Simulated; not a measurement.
# States layer by layer in 1T-MnBr₂ bilayer

The density of states of 1T-MnBr₂ bilayer, projected onto the atoms of each layer (PBE-D3(BJ), 18 × 18 k-points in the plane). Symbols along the top name the layers, the dashed line is the valence edge. The brightest or darkest 1 % of values share one colour.

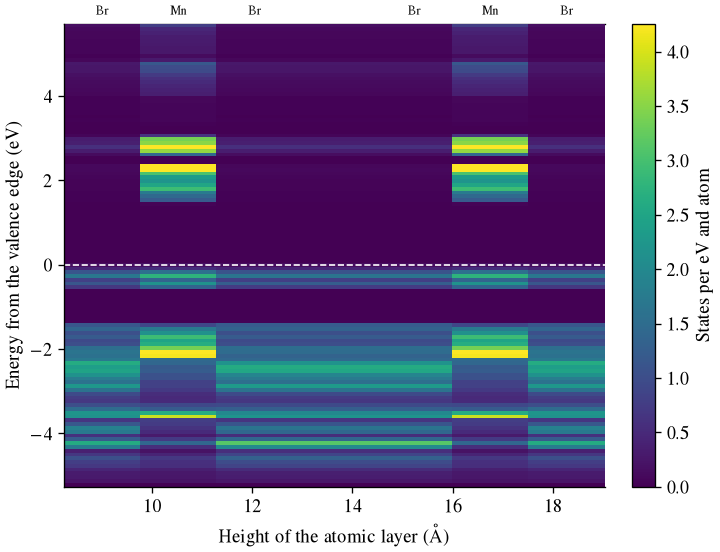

On this mesh of k-points the gap is 1.46 eV, and no layer has states in it. In the top 1 eV of the valence band the Mn layers at 10.5 and 16.7 Å have the most states per atom (0.83 per eV), in the lowest 1 eV of the conduction band the Mn layers at 10.5 and 16.7 Å (2.62). Whether such a sheet can be made isn't tested here.

Values given without a source come from calculations.

Cost of the run (SCF, bands and DOS, PBE-D3(BJ), spin-polarised, MnBr2, 6 atoms, k-mesh 18×18×1, cutoff 420 eV): 71 s of wall time on 4 threads of Arm Neoverse V1, shared host.
